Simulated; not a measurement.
## GaH$_{2}$: geometry relaxation

GaH$_{2}$, multiplicity 2, computed with PBE0/def2-SVP, UKS.

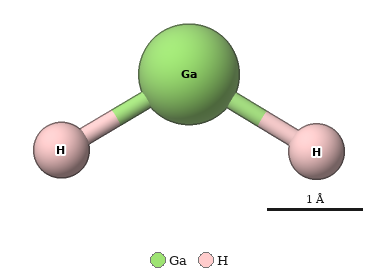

Fig. 1: The input geometry (ball-and-stick view, seen at a tilt). Sticks mark near contacts.

Input:
```yaml
crystal:
  periodic: [false, false, false]
  atoms:
    - {symbol: Ga, position_ang: [0.202400, 1.406200, -0.190800]}
    - {symbol: H, position_ang: [-0.691300, 2.232500, -1.186100]}
    - {symbol: H, position_ang: [1.318000, 2.185900, 0.596500]}
basis:
  gaussian:
    orbitals: def2-SVP
magnetization:
  spin_polarized: true
  initial_magnetization: 1
hamiltonian:
  xc: {name: PBE0}
relax: {}
```

Launch command:
```bash
dft run molecule.yaml --threads 1 --pin off --max-ram 3480MiB --events-out events.jsonl --progress --plain --runs-dir runs
```

Log:
```
The last accepted step is kept in runs//last_step.txt (removed where the run ends without a failure and the disk answers)
Functional definition: PBE0
  name "PBE0"
  parameter a = 0.25
  parameter kappa = 0.804
  parameter beta = 0.06672455060314922
  exchange = (1 - a)*pbe_x(kappa = kappa, mu = beta*pi^2/3) + a*exact_x
  correlation = pbe_c(beta = beta)
451 factors; integrals over basis functions are off by at most 1.3e-4 eV
mean field evaluation 1: about -52394.4427 eV, gradient 1.2e1 eV
mean field evaluation 2: about -52394.6434 eV, gradient 1.3e1 eV
mean field evaluation 4: about -52395.0175 eV, gradient 2.3e-1 eV
mean field evaluation 8: about -52395.0195 eV, gradient 1.7e-3 eV
mean field -52395.01953011 eV, -1925.4814531116 hartree, gradient 7.2e-5 eV, S^2 0.751683; 0 other end points of the search recorded, 0 dependent functions left out
the calculation of the forces begins
reference -52395.01955427 eV, -1925.4814539997 hartree; 17, 16 occupied and 25, 26 virtual orbitals, 451 factors
relax step   1: F+E_penalty+E_count = -52395.01953011 eV  Δ(F+E_penalty+E_count) = +0.000e0 eV  max|allowed force component| = 2.556e-1 eV/Å  Δτ_max = 0.0000 Å  (26 SCF iters, accepted)
these checks for a lower state are left out or cut short: starts, cluster_reference, orbital_swaps, neighbouring_geometries, increment
451 factors; integrals over basis functions are off by at most 1.2e-4 eV
mean field evaluation 16: about -52395.0283 eV, gradient 4.9e-3 eV
mean field -52395.02961978 eV, -1925.4818239004 hartree, gradient 3.1e-5 eV, S^2 0.751739; 0 other end points of the search recorded, 0 dependent functions left out
the calculation of the forces begins
reference -52395.02964398 eV, -1925.4818247897 hartree; 17, 16 occupied and 25, 26 virtual orbitals, 451 factors
relax step   2: F+E_penalty+E_count = -52395.02961978 eV  Δ(F+E_penalty+E_count) = -1.009e-2 eV  max|allowed force component| = 9.580e-2 eV/Å  Δτ_max = 0.0490 Å  (27 SCF iters, accepted)
these checks for a lower state are left out or cut short: starts, cluster_reference, orbital_swaps, neighbouring_geometries, increment
451 factors; integrals over basis functions are off by at most 1.2e-4 eV
mean field -52395.03053008 eV, -1925.4818573533 hartree, gradient 3.2e-5 eV, S^2 0.751777; 0 other end points of the search recorded, 0 dependent functions left out
the calculation of the forces begins
reference -52395.03055427 eV, -1925.4818582422 hartree; 17, 16 occupied and 25, 26 virtual orbitals, 451 factors
relax step   3: F+E_penalty+E_count = -52395.03053008 eV  Δ(F+E_penalty+E_count) = -9.103e-4 eV  max|allowed force component| = 1.693e-2 eV/Å  Δτ_max = 0.0119 Å  (27 SCF iters, accepted)
these checks for a lower state are left out or cut short: starts, cluster_reference, orbital_swaps, neighbouring_geometries, increment
451 factors; integrals over basis functions are off by at most 1.2e-4 eV
mean field -52395.03054854 eV, -1925.4818580316 hartree, gradient 2.2e-5 eV, S^2 0.751787; 0 other end points of the search recorded, 0 dependent functions left out
the calculation of the forces begins
reference -52395.03057273 eV, -1925.4818589204 hartree; 17, 16 occupied and 25, 26 virtual orbitals, 451 factors
relax step   4: F+E_penalty+E_count = -52395.03054854 eV  Δ(F+E_penalty+E_count) = -1.846e-5 eV  max|allowed force component| = 5.240e-4 eV/Å  Δτ_max = 0.0013 Å  (21 SCF iters, accepted)
451 factors; integrals over basis functions are off by at most 1.2e-4 eV
mean field evaluation 32: about -52395.0290 eV, gradient 2.6e-2 eV
```

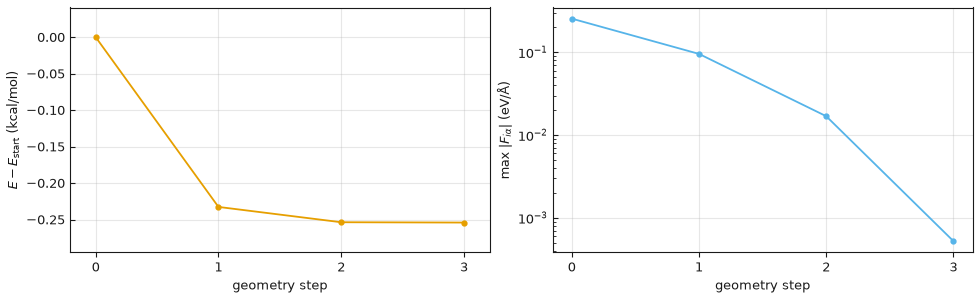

Fig. 2: Progress of the relaxation, step by step (the first geometry is step 0 here and step 1 in the log).

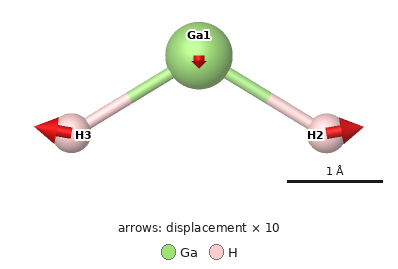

Fig. 3: The starting structure with the displacements as red arrows, magnified 10 times (ball-and-stick view, seen at a tilt). The two geometries are laid on each other by the best rigid fit. The largest moves after the best rigid fit, 0.040 Å, are those of H2 and H3. By element the largest moves are H 0.040 Å, Ga 0.014 Å. Among the contacts that change: Ga1–H2 1.572 → 1.596 Å. Among the angles that change: H2–Ga1–H3 117.4° → 120.1°. Over 3 geometry steps the energy falls by 0.25 kcal/mol. Largest force component: 0.26 eV/Å at the start, 0.00052 eV/Å at the end. (Atoms are counted from 1 in the order of the input.)

```
mean field -52395.03054854 eV, -1925.4818580316 hartree, gradient 2.2e-5 eV, S^2 0.751787; 1 other end points of the search recorded, 0 dependent functions left out
the calculation of the forces begins
reference -52395.03057273 eV, -1925.4818589204 hartree; 17, 16 occupied and 25, 26 virtual orbitals, 451 factors
Total energy: -52395.03057273 eV, -1925.4818589204 hartree
Atom 0 at     0.204295     1.419770    -0.192540 Å, force    -0.000070    -0.000500     0.000063 eV/Å
Atom 1 at    -0.721884     2.226410    -1.211525 Å, force    -0.000454     0.000261    -0.000465 eV/Å
Atom 2 at     1.346689     2.178420     0.623665 Å, force     0.000524     0.000239     0.000402 eV/Å
Dipole moment:    -0.005549    -0.040170     0.005204 e Å
```

Trajectory as extended XYZ (Å, eV, eV/Å), 4 frames, from step=1 to step=4:
```
3
Properties=species:S:1:pos:R:3:forces:R:3 step=1 energy=-52395.01953
Ga    0.2024    1.4062   -0.1908   -0.0235  -0.1753   0.0233
H    -0.6913    2.2325   -1.1861   -0.2321   0.0936  -0.2281
H     1.3180    2.1859    0.5965    0.2556   0.0817   0.2047
3
Properties=species:S:1:pos:R:3:forces:R:3 step=2 energy=-52395.02962
Ga    0.2061    1.4328   -0.1942   -0.0131  -0.0958   0.0126
H    -0.7284    2.2200   -1.2157    0.0024   0.0481  -0.0100
H     1.3514    2.1718    0.6295    0.0107   0.0477  -0.0026
3
Properties=species:S:1:pos:R:3:forces:R:3 step=3 energy=-52395.03053
Ga    0.2045    1.4211   -0.1927   -0.0023  -0.0169   0.0022
H    -0.7219    2.2258   -1.2114   -0.0060   0.0086  -0.0074
H     1.3465    2.1778    0.6237    0.0083   0.0083   0.0052
3
Properties=species:S:1:pos:R:3:forces:R:3 step=4 energy=-52395.03055
Ga    0.2043    1.4198   -0.1925   -0.0001  -0.0005   0.0001
H    -0.7219    2.2264   -1.2115   -0.0005   0.0003  -0.0005
H     1.3467    2.1784    0.6237    0.0005   0.0002   0.0004
```

Summary:

```tsv
quantity	value
outcome	converged
total energy	−1925.481859 hartree
basis functions	42
largest force	0.001 eV/Å
⟨S²⟩	0.752
SCF solution under orbital rotations	stable
dipole moment	0.20 D
hardware	1 thread of Arm Neoverse V2, 112 GiB of memory available, shared host
wall time	5.1 s
peak memory	0.1 GiB
```
